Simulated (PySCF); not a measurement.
# CH₈B₂SSi: core binding energies at several levels of theory

How much do the core binding energies of CH₈B₂SSi (`BCBS[SiH3]`) depend on the level of theory, and what does each level cost?

Computed with PySCF 2.14.0, with density-fitted response routines of our own, on a single molecule in the gas phase. Atoms count from 0, in the outputs and in this text.

## (1) Starting geometry

13 atoms, charge 0, multiplicity 1; geometry from: GFN2-xTB. The atoms were then displaced at random by about 0.01 Å, so the start is not that level's minimum.

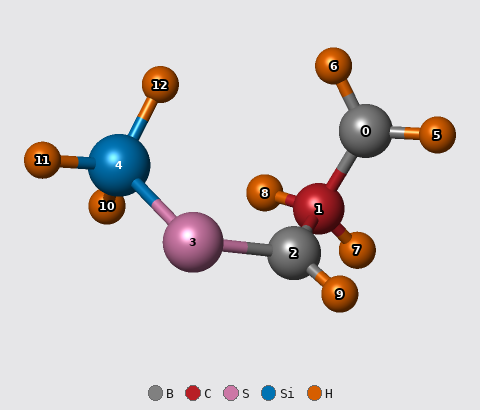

As it starts; boron grey, carbon red, sulfur pink, silicon blue, hydrogen orange, atoms numbered; sticks join atoms by distance.

## (2) Geometry optimisation at PBE0-D3(BJ)/def2-SVP

What the job is given:

```
{"job": {"xc": "PBE0", "basis": "def2-SVP", "d3": "d3bj", "grid": 1, "shake": 0.01, "kind": "geom"}, "charge": 0, "multiplicity": 1}
B     -1.621070     1.109260     0.264040
C     -1.183420    -0.362050     0.318280
B     -0.615550    -0.672920    -1.129010
S      1.154860    -0.630420    -1.531650
Si     2.236530    -0.164750     0.253560
H     -2.683610     1.410170    -0.207580
H     -0.928700     1.989640     0.636160
H     -2.011600    -1.014990     0.481380
H     -0.437100    -0.527110     1.119450
H     -1.313170    -0.929510    -2.001080
H      2.034540    -1.237670     1.239500
H      3.608960    -0.122940    -0.230310
H      1.765160     1.136400     0.776940
```

Started as:

```console
$ OMP_NUM_THREADS=1 python probes_run.py task.json out
```

One launch serves the whole session: the jobs run in the order shown.

Log:

```text
step   0  E = -779.65611578  max force = 0.035359
step   1  E = -779.66177964  max force = 0.007448
step   2  E = -779.66206591  max force = 0.002006
step   3  E = -779.66213376  max force = 0.001114
step   4  E = -779.66218400  max force = 0.001917
step   5  E = -779.66224837  max force = 0.001518
step   6  E = -779.66232674  max force = 0.001329
step   7  E = -779.66235302  max force = 0.000826
step   8  E = -779.66236544  max force = 0.000383
optimisation converged
```

Run time: 42 s. Hardware: 1 thread of Arm Neoverse V1, shared host; peak memory 0.52 GiB.

Relaxation path:

```
step  energy from step 0 (eV)  largest force component (eV/Å)
   0                   0.0000                          1.8182
   1                  -0.1541                          0.3830
   2                  -0.1619                          0.1032
   3                  -0.1638                          0.0573
   4                  -0.1651                          0.0986
   5                  -0.1669                          0.0781
   6                  -0.1690                          0.0683
   7                  -0.1697                          0.0425
   8                  -0.1701                          0.0197
```

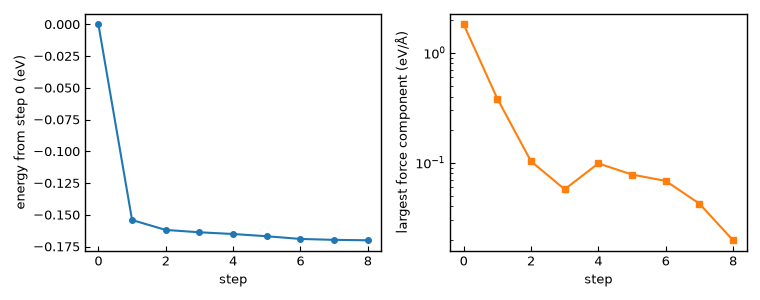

Energy and force, step by step.

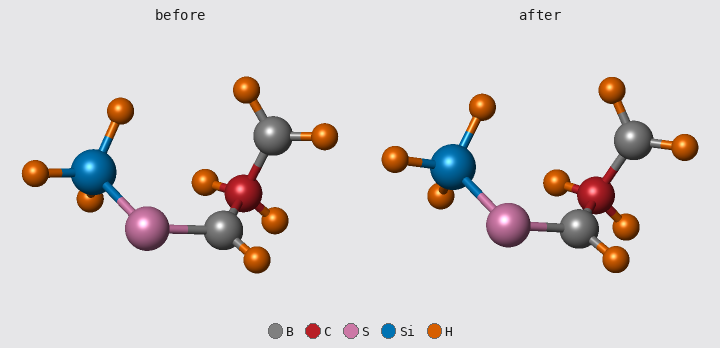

The geometry before (left) and after (right).

Close pairs (by a distance rule), those that changed most:

```
   bond  before (Å)  after (Å)  change (Å)
  B2–H9       1.146      1.208      +0.062
  C1–H7       1.067      1.105      +0.037
Si4–H11       1.456      1.490      +0.034
  B0–H6       1.180      1.210      +0.030
 S3–Si4       2.139      2.167      +0.028
Si4–H10       1.471      1.492      +0.021
  B2–S3       1.816      1.795      -0.021
  B0–C1       1.536      1.555      +0.019
```

The final coordinates are the input of the step that follows.

```
                         at the end point                value
  point group (found at 0.08 Å tolerance)                   C1
rotational constants (GHz, main isotopes)  4.409, 1.967, 1.530
                        dipole moment (D)                 1.53
```

## (3) X-ray photoelectron lines: SCAN, X2C

What the job is given:

```
{"job": {"kind": "xps"}, "charge": 0, "multiplicity": 1}
B     -1.720508     0.959192     0.349396
C     -1.092526    -0.463245     0.388446
B     -0.578747    -0.675129    -1.079686
S      1.111031    -0.496299    -1.659469
Si     2.236588     0.006341     0.122213
H     -2.781829     1.143696    -0.200967
H     -1.138452     1.909139     0.820853
H     -1.898058    -1.208403     0.514960
H     -0.311678    -0.579651     1.154007
H     -1.349537    -0.945464    -1.969546
H      2.225416    -1.128295     1.091229
H      3.629801     0.257954    -0.341062
H      1.685635     1.228909     0.773626
```

With the program's defaults for keys left out, this is: delta-SCF UKS SCAN, pcX-2 on the ionised atom, pcseg-1 elsewhere, spin-free X2C.

Log:

```text
ground state, core basis on atom 0 (B), 149 functions
  cycle   1  E = -781.74969966  |g| = 4.21e-01
  cycle   2  E = -781.71681346  |g| = 5.22e-01
  cycle   3  E = -781.80064102  |g| = 4.66e-02
  cycle   4  E = -781.80107315  |g| = 3.32e-02
  cycle   5  E = -781.80144211  |g| = 5.99e-03
  cycle   6  E = -781.80144905  |g| = 2.55e-03
  cycle   7  E = -781.80145165  |g| = 6.48e-04
  cycle   8  E = -781.80145297  |g| = 1.28e-04
  E(ground) = -781.85092499 Eh
hole in B 1s of atom 0
  cycle   1  E = -774.17804933  |g| = 1.15e+00
  cycle   2  E = -772.34243576  |g| = 1.88e+00
  cycle   3  E = -774.36925470  |g| = 5.32e-01
  cycle   4  E = -774.36363117  |g| = 5.26e-01
  cycle   5  E = -774.57538677  |g| = 1.54e-01
  cycle   6  E = -774.59044765  |g| = 1.03e-01
  cycle   7  E = -774.59605962  |g| = 5.78e-02
  cycle   8  E = -774.59861365  |g| = 1.89e-02
  cycle   9  E = -774.59899108  |g| = 9.61e-03
  cycle  10  E = -774.59909099  |g| = 5.81e-03
  cycle  11  E = -774.59911545  |g| = 4.06e-03
  cycle  12  E = -774.59912419  |g| = 3.29e-03
  cycle  13  E = -774.59913224  |g| = 7.99e-04
  cycle  14  E = -774.59913189  |g| = 3.73e-04
  E(ion) = -774.64873175 Eh   <S^2> = 1.0041   hole on atom = 1.000   binding energy = 195.982 eV
ground state, core basis on atom 1 (C), 149 functions
  cycle   1  E = -781.80941274  |g| = 5.71e-02
  cycle   2  E = -781.80936816  |g| = 1.91e-02
  cycle   3  E = -781.80935280  |g| = 2.05e-02
  cycle   4  E = -781.80946285  |g| = 2.00e-03
  cycle   5  E = -781.80946738  |g| = 2.66e-04
  E(ground) = -781.85730421 Eh
hole in C 1s of atom 1
  cycle   1  E = -770.57719473  |g| = 1.51e+00
  cycle   2  E = -769.67748032  |g| = 1.89e+00
  cycle   3  E = -771.00832993  |g| = 4.73e-01
  cycle   4  E = -771.01282256  |g| = 4.39e-01
  cycle   5  E = -771.14829411  |g| = 6.33e-02
  cycle   6  E = -771.15038206  |g| = 1.45e-02
  cycle   7  E = -771.15050358  |g| = 8.26e-03
  cycle   8  E = -771.15055487  |g| = 1.71e-03
  cycle   9  E = -771.15055649  |g| = 6.62e-04
  cycle  10  E = -771.15055778  |g| = 2.62e-04
  E(ion) = -771.19656336 Eh   <S^2> = 0.7655   hole on atom = 1.000   binding energy = 290.094 eV
ground state, core basis on atom 2 (B), 149 functions
  cycle   1  E = -781.80243612  |g| = 5.38e-02
  cycle   2  E = -781.80169250  |g| = 5.71e-02
  cycle   3  E = -781.80260119  |g| = 2.25e-02
  cycle   4  E = -781.80276311  |g| = 5.22e-03
  cycle   5  E = -781.80277204  |g| = 6.24e-04
  cycle   6  E = -781.80277365  |g| = 1.83e-04
  E(ground) = -781.85275444 Eh
hole in B 1s of atom 2
  cycle   1  E = -774.15976752  |g| = 1.17e+00
  cycle   2  E = -772.18405609  |g| = 2.08e+00
  cycle   3  E = -774.45986102  |g| = 4.17e-01
  cycle   4  E = -774.46067983  |g| = 4.33e-01
  cycle   5  E = -774.57914307  |g| = 1.43e-01
  cycle   6  E = -774.59408347  |g| = 3.63e-02
  cycle   7  E = -774.59504807  |g| = 1.61e-02
  cycle   8  E = -774.59528372  |g| = 7.66e-03
  cycle   9  E = -774.59536631  |g| = 6.38e-03
  cycle  10  E = -774.59541817  |g| = 3.27e-03
  cycle  11  E = -774.59543756  |g| = 1.01e-03
  cycle  12  E = -774.59543834  |g| = 3.59e-04
  E(ion) = -774.64670511 Eh   <S^2> = 0.8594   hole on atom = 1.000   binding energy = 196.087 eV
ground state, core basis on atom 3 (S), 160 functions
  cycle   1  E = -781.95618029  |g| = 4.04e-01
  cycle   2  E = -781.95608603  |g| = 3.62e-02
  cycle   3  E = -781.95556919  |g| = 5.33e-02
  cycle   4  E = -781.95649002  |g| = 5.67e-03
  cycle   5  E = -781.95649444  |g| = 3.32e-03
  cycle   6  E = -781.95649714  |g| = 3.29e-04
  E(ground) = -781.99054946 Eh
hole in S 1s of atom 3
  cycle   1  E = -689.71447629  |g| = 5.08e+00
  cycle   2  E = -689.89626351  |g| = 2.22e+00
  cycle   3  E = -690.08819328  |g| = 1.19e+00
  cycle   4  E = -690.87015595  |g| = 3.59e-01
  cycle   5  E = -690.93461042  |g| = 1.40e-01
  cycle   6  E = -690.94469134  |g| = 4.10e-02
  cycle   7  E = -690.94545883  |g| = 9.10e-03
  cycle   8  E = -690.94548342  |g| = 6.69e-03
  cycle   9  E = -690.94550930  |g| = 9.67e-04
  cycle  10  E = -690.94551147  |g| = 3.16e-04
  E(ion) = -690.97029616 Eh   <S^2> = 0.7512   hole on atom = 1.000   binding energy = 2476.787 eV
hole in S 2p of atom 3
  cycle   1  E = -775.26698969  |g| = 1.53e+00
  cycle   2  E = -775.06855142  |g| = 1.35e+00
  cycle   3  E = -775.64981250  |g| = 3.40e-01
  cycle   4  E = -775.71113935  |g| = 1.39e-01
  cycle   5  E = -775.72086375  |g| = 5.46e-02
  cycle   6  E = -775.72249186  |g| = 1.10e-02
  cycle   7  E = -775.72254946  |g| = 4.05e-03
  cycle   8  E = -775.72255849  |g| = 1.40e-03
  cycle   9  E = -775.72256175  |g| = 5.28e-04
  cycle  10  E = -775.72256156  |g| = 1.51e-04
  E(ion) = -775.76286891 Eh   <S^2> = 0.7543   hole on atom = 1.001   binding energy = 169.464 eV
  2p3/2 = 168.972 eV   2p1/2 = 170.201 eV
ground state, core basis on atom 4 (Si), 160 functions
  cycle   1  E = -781.90381983  |g| = 2.88e-01
  cycle   2  E = -781.90346785  |g| = 5.22e-02
  cycle   3  E = -781.90226004  |g| = 7.48e-02
  cycle   4  E = -781.90409942  |g| = 1.12e-02
  cycle   5  E = -781.90412916  |g| = 1.36e-03
  cycle   6  E = -781.90412942  |g| = 2.34e-04
  E(ground) = -781.91019815 Eh
hole in Si 1s of atom 4
  cycle   1  E = -712.94774790  |g| = 4.35e+00
  cycle   2  E = -712.61902066  |g| = 2.29e+00
  cycle   3  E = -713.27418277  |g| = 9.81e-01
  cycle   4  E = -713.90159763  |g| = 3.95e-01
  cycle   5  E = -714.00284538  |g| = 1.24e-01
  cycle   6  E = -714.01114343  |g| = 4.95e-02
  cycle   7  E = -714.01263797  |g| = 1.38e-02
  cycle   8  E = -714.01274868  |g| = 5.23e-03
  cycle   9  E = -714.01276536  |g| = 2.10e-03
  cycle  10  E = -714.01276759  |g| = 4.55e-04
  E(ion) = -714.02816850 Eh   <S^2> = 0.7528   hole on atom = 1.000   binding energy = 1847.164 eV
hole in Si 2p of atom 4
  cycle   1  E = -777.60643634  |g| = 1.23e+00
  cycle   2  E = -777.20197091  |g| = 1.27e+00
  cycle   3  E = -777.82223331  |g| = 3.85e-01
  cycle   4  E = -777.92446011  |g| = 1.34e-01
  cycle   5  E = -777.93570862  |g| = 4.55e-02
  cycle   6  E = -777.93705715  |g| = 1.15e-02
  cycle   7  E = -777.93713490  |g| = 3.22e-03
  cycle   8  E = -777.93714069  |g| = 1.14e-03
  cycle   9  E = -777.93714280  |g| = 3.83e-04
  E(ion) = -777.95561256 Eh   <S^2> = 0.7532   hole on atom = 1.002   binding energy = 107.610 eV
  2p3/2 = 107.372 eV   2p1/2 = 107.996 eV
```

Run time: 39 s. Hardware: 1 thread of Arm Neoverse V1, shared host; peak memory 0.61 GiB.

The holes in one table. −ε is the ground-state orbital energy:

```
       hole  stands for               environment  ΔSCF (eV; 2p as the shell's mean)  −ε (eV)   ⟨S²⟩
  B1s on B0          B0    boron bonded to C, 2 H                  195.98 (doubtful)    180.5  1.004
  C1s on C1          C1     sp3 CH2 bonded to 2 B                             290.09    273.3  0.766
  B1s on B2          B2   boron bonded to C, S, H                  196.09 (doubtful)    181.0  0.859
  S1s on S3          S3    sulfur bonded to B, Si                            2476.79   2415.1  0.751
  S2p on S3          S3    sulfur bonded to B, Si                             169.38    158.2  0.754
Si1s on Si4         Si4  silicon bonded to S, 3 H                            1847.16   1794.2  0.753
Si2p on Si4         Si4  silicon bonded to S, 3 H                             107.58     97.0  0.753
```

Doubtful: the ion did not converge, its hole moved, or its ⟨S²⟩ is well above 0.75.

With the spin-orbit splitting: S3 2p3/2 168.97, 2p1/2 170.20 eV; Si4 2p3/2 107.37, 2p1/2 108.00 eV. The table gives each 2p level as the mean over the whole 2p shell (two parts 2p3/2, one part 2p1/2), which differs a little from the single hole in the log.

## (4) X-ray photoelectron lines: B3LYP, X2C

Same as in step 3 but for these lines:

```diff
@@ -1,2 +1,2 @@
-{"job": {"kind": "xps"}, "charge": 0, "multiplicity": 1}
+{"job": {"kind": "xps", "xc": "B3LYP"}, "charge": 0, "multiplicity": 1}
 B     -1.720508     0.959192     0.349396
```

With the program's defaults for keys left out, this is: delta-SCF UKS B3LYP, pcX-2 on the ionised atom, pcseg-1 elsewhere, spin-free X2C.

Log:

```text
ground state, core basis on atom 0 (B), 149 functions
  cycle   1  E = -781.85813301  |g| = 3.60e-01
  cycle   2  E = -781.85025851  |g| = 3.96e-01
  cycle   3  E = -781.89631034  |g| = 3.26e-02
  cycle   4  E = -781.89651417  |g| = 2.04e-02
  cycle   5  E = -781.89664854  |g| = 3.76e-03
  cycle   6  E = -781.89665312  |g| = 1.01e-03
  cycle   7  E = -781.89665246  |g| = 1.17e-04
  E(ground) = -781.89630758 Eh
hole in B 1s of atom 0
  cycle   1  E = -774.25972454  |g| = 1.15e+00
  cycle   2  E = -772.54945421  |g| = 1.83e+00
  cycle   3  E = -774.47529649  |g| = 5.07e-01
  cycle   4  E = -774.63366895  |g| = 2.44e-01
  cycle   5  E = -774.66964171  |g| = 1.16e-01
  cycle   6  E = -774.67904703  |g| = 3.77e-02
  cycle   7  E = -774.68006987  |g| = 1.20e-02
  cycle   8  E = -774.68023585  |g| = 5.30e-03
  cycle   9  E = -774.68032484  |g| = 3.93e-03
  cycle  10  E = -774.68040024  |g| = 2.86e-03
  cycle  11  E = -774.68041410  |g| = 1.53e-03
  cycle  12  E = -774.68041607  |g| = 5.09e-04
  cycle  13  E = -774.68041639  |g| = 1.57e-04
  E(ion) = -774.68001164 Eh   <S^2> = 0.8614   hole on atom = 1.000   binding energy = 196.365 eV
ground state, core basis on atom 1 (C), 149 functions
  cycle   1  E = -781.90227237  |g| = 4.14e-02
  cycle   2  E = -781.90225784  |g| = 1.32e-02
  cycle   3  E = -781.90225489  |g| = 1.37e-02
  cycle   4  E = -781.90230180  |g| = 1.26e-03
  cycle   5  E = -781.90230471  |g| = 1.69e-04
  E(ground) = -781.90194664 Eh
hole in C 1s of atom 1
  cycle   1  E = -770.67576463  |g| = 1.52e+00
  cycle   2  E = -770.06913106  |g| = 1.76e+00
  cycle   3  E = -771.17539096  |g| = 3.37e-01
  cycle   4  E = -771.19648379  |g| = 2.52e-01
  cycle   5  E = -771.24022677  |g| = 3.25e-02
  cycle   6  E = -771.24081115  |g| = 5.74e-03
  cycle   7  E = -771.24083280  |g| = 2.37e-03
  cycle   8  E = -771.24083777  |g| = 6.15e-04
  cycle   9  E = -771.24083773  |g| = 2.45e-04
  E(ion) = -771.24041020 Eh   <S^2> = 0.7589   hole on atom = 1.000   binding energy = 290.115 eV
ground state, core basis on atom 2 (B), 149 functions
  cycle   1  E = -781.89730304  |g| = 3.36e-02
  cycle   2  E = -781.89726858  |g| = 1.73e-02
  cycle   3  E = -781.89730776  |g| = 1.30e-02
  cycle   4  E = -781.89736349  |g| = 1.82e-03
  cycle   5  E = -781.89736358  |g| = 2.24e-04
  E(ground) = -781.89729979 Eh
hole in B 1s of atom 2
  cycle   1  E = -774.24095010  |g| = 1.17e+00
  cycle   2  E = -772.69493639  |g| = 1.94e+00
  cycle   3  E = -774.56761168  |g| = 4.01e-01
  cycle   4  E = -774.61985378  |g| = 3.02e-01
  cycle   5  E = -774.67757254  |g| = 7.42e-02
  cycle   6  E = -774.68145753  |g| = 1.78e-02
  cycle   7  E = -774.68169087  |g| = 7.42e-03
  cycle   8  E = -774.68176727  |g| = 3.33e-03
  cycle   9  E = -774.68181371  |g| = 2.11e-03
  cycle  10  E = -774.68184535  |g| = 7.77e-04
  cycle  11  E = -774.68184756  |g| = 3.48e-04
  E(ion) = -774.68171950 Eh   <S^2> = 0.7965   hole on atom = 1.000   binding energy = 196.346 eV
ground state, core basis on atom 3 (S), 160 functions
  cycle   1  E = -782.03721642  |g| = 2.22e-01
  cycle   2  E = -782.03732374  |g| = 3.44e-02
  cycle   3  E = -782.03734557  |g| = 2.09e-02
  cycle   4  E = -782.03742257  |g| = 4.57e-03
  cycle   5  E = -782.03742965  |g| = 9.95e-04
  cycle   6  E = -782.03743036  |g| = 1.27e-04
  E(ground) = -782.03724619 Eh
hole in S 1s of atom 3
  cycle   1  E = -689.87965345  |g| = 5.14e+00
  cycle   2  E = -690.23649834  |g| = 2.17e+00
  cycle   3  E = -690.73707379  |g| = 8.36e-01
  cycle   4  E = -691.05424775  |g| = 2.74e-01
  cycle   5  E = -691.09412762  |g| = 7.70e-02
  cycle   6  E = -691.09714144  |g| = 1.61e-02
  cycle   7  E = -691.09727599  |g| = 3.25e-03
  cycle   8  E = -691.09728173  |g| = 5.22e-04
  cycle   9  E = -691.09728149  |g| = 2.81e-04
  E(ion) = -691.09712360 Eh   <S^2> = 0.7515   hole on atom = 1.000   binding energy = 2474.607 eV
hole in S 2p of atom 3
  cycle   1  E = -775.37936247  |g| = 1.52e+00
  cycle   2  E = -775.32905413  |g| = 1.24e+00
  cycle   3  E = -775.79486064  |g| = 2.05e-01
  cycle   4  E = -775.81554750  |g| = 1.01e-01
  cycle   5  E = -775.82092055  |g| = 2.88e-02
  cycle   6  E = -775.82136975  |g| = 1.52e-03
  cycle   7  E = -775.82137045  |g| = 1.08e-03
  cycle   8  E = -775.82137158  |g| = 2.26e-04
  E(ion) = -775.82123502 Eh   <S^2> = 0.7525   hole on atom = 1.001   binding energy = 169.146 eV
  2p3/2 = 168.680 eV   2p1/2 = 169.900 eV
ground state, core basis on atom 4 (Si), 160 functions
  cycle   1  E = -781.96907932  |g| = 1.64e-01
  cycle   2  E = -781.96915466  |g| = 3.58e-02
  cycle   3  E = -781.96918176  |g| = 2.25e-02
  cycle   4  E = -781.96928199  |g| = 6.24e-03
  cycle   5  E = -781.96929461  |g| = 8.01e-04
  cycle   6  E = -781.96929465  |g| = 1.22e-04
  E(ground) = -781.96903006 Eh
hole in Si 1s of atom 4
  cycle   1  E = -713.05259023  |g| = 4.39e+00
  cycle   2  E = -713.17131664  |g| = 2.11e+00
  cycle   3  E = -713.76365146  |g| = 7.52e-01
  cycle   4  E = -714.07153120  |g| = 3.07e-01
  cycle   5  E = -714.13553242  |g| = 6.24e-02
  cycle   6  E = -714.13780935  |g| = 2.27e-02
  cycle   7  E = -714.13814026  |g| = 5.10e-03
  cycle   8  E = -714.13815485  |g| = 1.34e-03
  cycle   9  E = -714.13815573  |g| = 3.44e-04
  E(ion) = -714.13800472 Eh   <S^2> = 0.7520   hole on atom = 1.000   binding energy = 1845.776 eV
hole in Si 2p of atom 4
  cycle   1  E = -777.68127904  |g| = 1.22e+00
  cycle   2  E = -777.54316981  |g| = 1.10e+00
  cycle   3  E = -777.96568688  |g| = 2.64e-01
  cycle   4  E = -778.01214438  |g| = 8.39e-02
  cycle   5  E = -778.01678025  |g| = 2.36e-02
  cycle   6  E = -778.01714740  |g| = 4.55e-03
  cycle   7  E = -778.01715857  |g| = 1.09e-03
  cycle   8  E = -778.01715988  |g| = 6.12e-04
  cycle   9  E = -778.01716024  |g| = 1.55e-04
  E(ion) = -778.01697491 Eh   <S^2> = 0.7533   hole on atom = 1.002   binding energy = 107.541 eV
  2p3/2 = 107.298 eV   2p1/2 = 107.917 eV
```

It took 47 s on 1 thread of Arm Neoverse V1, shared host; peak memory 0.7 GiB.

Binding energies by hole, beside the orbital energy of the ground state; the difference holds orbital relaxation and, for a density functional, its self-interaction error:

```
       hole  stands for               environment  ΔSCF (eV; 2p as the shell's mean)  −ε (eV)   ⟨S²⟩
  B1s on B0          B0    boron bonded to C, 2 H                  196.37 (doubtful)    184.1  0.861
  C1s on C1          C1     sp3 CH2 bonded to 2 B                             290.12    276.6  0.759
  B1s on B2          B2   boron bonded to C, S, H                             196.35    184.6  0.797
  S1s on S3          S3    sulfur bonded to B, Si                            2474.61   2425.1  0.751
  S2p on S3          S3    sulfur bonded to B, Si                             169.09    160.4  0.753
Si1s on Si4         Si4  silicon bonded to S, 3 H                            1845.78   1803.7  0.752
Si2p on Si4         Si4  silicon bonded to S, 3 H                             107.50     99.6  0.753
```

Doubtful: the ion did not converge, its hole moved, or its ⟨S²⟩ is well above 0.75.

With the spin-orbit splitting: S3 2p3/2 168.68, 2p1/2 169.90 eV; Si4 2p3/2 107.30, 2p1/2 107.92 eV. The table gives each 2p level as the mean over the whole 2p shell (two parts 2p3/2, one part 2p1/2), which differs a little from the single hole in the log.

(Part 1 of 4 ends here.)
